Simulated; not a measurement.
A series of calculations on C$_{2}$H$_{2}$Cl

Part 1: Relaxation

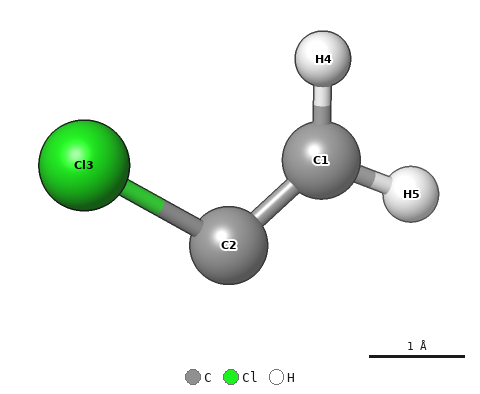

This is the input geometry for a relaxation of C₂H₂Cl (charge −1). Style: ball-and-stick. Shown at a tilt.

The run was meant to prepare an end point of a later path (torsion) calculation, from a guessed geometry; whether the relaxed structure still is that end point isn't judged here.

These are results of an electronic-structure code, RKS PBE0-D4/def2-SVP, not measurements.

Input
```yaml
crystal:
  periodic: [false, false, false]
  atoms:
    - { symbol: C, position_ang: [0.49167, -0.14347, 0.14001] }
    - { symbol: C, position_ang: [-0.77872, -0.51939, 0.26567] }
    - { symbol: Cl, position_ang: [-1.87518, 0.72334, -0.65003] }
    - { symbol: H, position_ang: [0.92769, 0.71926, -0.38241] }
    - { symbol: H, position_ang: [1.23453, -0.77974, 0.62677] }
total_charge: -1
basis:
  gaussian: { orbitals: def2-SVP }
hamiltonian:
  xc: pbe0
  dispersion: d4
relax:
  f_tol: 0.015
  max_steps: 40
```

Command:
```bash
dft run input.yaml --threads 1 --pin off --max-ram 2048MiB --backend cpu --events-out ev --progress --plain --runs-dir out
```

**What does the optimiser find from here?**

The energy falls by 0.026 eV in 5 geometry steps. Largest force component: 1 eV/Å at the start, 0.0054 eV/Å at the end. The atom that moves furthest after the best rigid fit is H4 (0.045 Å). By element the largest moves are H 0.045 Å, Cl 0.035 Å, C 0.027 Å. Some distances before and after: C2–Cl3 1.893 → 1.928 Å, C1–C2 1.331 → 1.351 Å, C1–H5 1.093 → 1.103 Å, C1–H4 1.099 → 1.105 Å. Bond angles that change, for instance: C2–C1–H4 130.2° → 127.6°, H4–C1–H5 113.5° → 115.8°. Cost: 8.2 s on 1 thread of Arm Neoverse V1, on a shared host, peak memory 0.11 GiB.

Final geometry:

```xyz
5

C     0.5005   -0.1527    0.1466
C    -0.7866   -0.5415    0.2797
Cl   -1.8595    0.7505   -0.6665
H     0.8851    0.7307   -0.3936
H     1.2604   -0.7869    0.6338
```

Limits of the set-up: the basis has no diffuse functions, which an anion needs.

Part 2: Relaxation

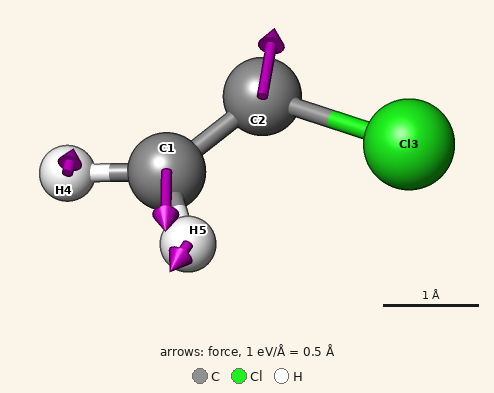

Starting geometry of C2H2Cl (charge −1) with the computed forces as purple arrows. A ball-and-stick model, seen from a free direction.

The run was meant to prepare an end point of a later path (torsion) calculation, from a guessed geometry; whether the relaxed structure still is that end point isn't judged here.

The calculation used RKS PBE0-D4/def2-SVP. Set-up: no spin polarisation; force threshold 0.015 eV/Å; at most 40 steps.

Is this structure relaxed? If not, where do the atoms go?

Answer. It isn't relaxed: the largest force vector, on C2, is 1.89 eV/Å. The final displacements follow the starting forces only in part (cosine between the two patterns 0.54). Over 5 accepted moves (8 points after the start) the energy falls by 3.87 kcal/mol. Largest force component: 1.7 eV/Å at the start, 0.00077 eV/Å at the end. The line search rejected the trial steps at points 3, 4, 7 of the run, counted from 0. The largest move after the best rigid fit is that of H5, 0.15 Å. Largest moves by element: H 0.15 Å, Cl 0.09 Å, C 0.08 Å. Among the contacts that change: C2–Cl3 1.893 → 1.927 Å, C1–C2 1.331 → 1.351 Å, C1–H5 1.093 → 1.104 Å, C1–H4 1.099 → 1.103 Å. Bond angles that change, for instance: C2–C1–H4 130.2° → 116.6°, C2–C1–H5 116.3° → 127.5°, H4–C1–H5 113.5° → 115.8°.

Limits of the set-up: the basis has no diffuse functions, which an anion needs.

Part 3: Path

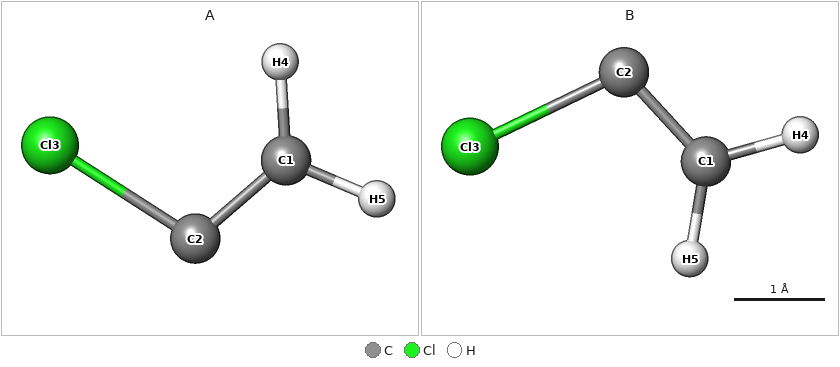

The two relaxed end points of a path for C2H2Cl (charge −1). A ball-and-stick model, seen face on.

Computed with an electronic-structure code, RKS PBE0-D4/def2-SVP.

Input file:
```yaml
crystal:
  periodic: [false, false, false]
  atoms:
    - { symbol: C, position_ang: [0.500564, -0.152698, 0.146523] }
    - { symbol: C, position_ang: [-0.786573, -0.541666, 0.279671] }
    - { symbol: Cl, position_ang: [-1.85957, 0.750509, -0.666248] }
    - { symbol: H, position_ang: [0.885052, 0.730817, -0.393548] }
    - { symbol: H, position_ang: [1.260518, -0.786962, 0.633611] }
total_charge: -1
basis:
  gaussian: { orbitals: def2-SVP }
hamiltonian:
  xc: pbe0
  dispersion: d4
neb:
  order_check: false
  images: 9
  f_tol: 0.03
  max_iterations: 60
  initial_path: idpp
  final_atoms:
    - { symbol: C, position_ang: [0.54161547, 0.03490662, 0.02843158] }
    - { symbol: C, position_ang: [-0.51643468, 0.68917559, -0.49910367] }
    - { symbol: Cl, position_ang: [-2.09051328, -0.30440904, 0.00111499] }
    - { symbol: H, position_ang: [1.53713647, 0.47052356, -0.16198357] }
    - { symbol: H, position_ang: [0.52818703, -0.89019674, 0.63154967] }
```

Command:
```bash
dft run input.yaml --threads 1 --pin off --max-ram 2048MiB --backend cpu --events-out ev --progress --plain --runs-dir out
```

**What barrier does the band find between them, and by what path?**

The barrier is about 2.45 eV in both directions, with image 5 at the top; the ends have the same energy. The motion is an in-plane inversion: the angle C1–C2–Cl3 opens from 107° to 180° on the way and closes on the other side (107° at the end). No bond forms or breaks between the ends. Bond angles that change up to the highest image, for instance: C1–C2–Cl3 106.8° → 179.9°, C2–C1–H5 116.6° → 126.7°. The band is converged. At the top, the vibrational analysis gives one imaginary mode (630i cm⁻¹), as a transition state must have.

Energies of the converged images:

```csv
image,path (Å),E (eV)
0,0.00,0.000
1,0.27,0.097
2,0.54,0.375
3,0.81,0.936
4,1.08,1.909
5,1.35,2.450
6,1.62,1.908
7,1.89,0.935
8,2.16,0.373
9,2.44,0.096
10,2.71,0.000
```

The geometry at the top of the path:

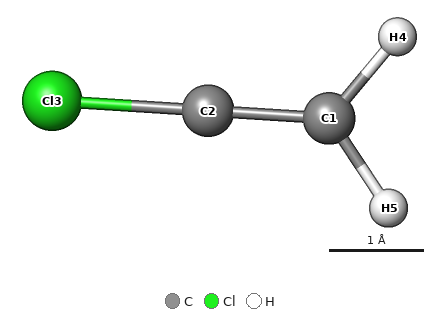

Limits of the set-up: the basis has no diffuse functions, which an anion needs.
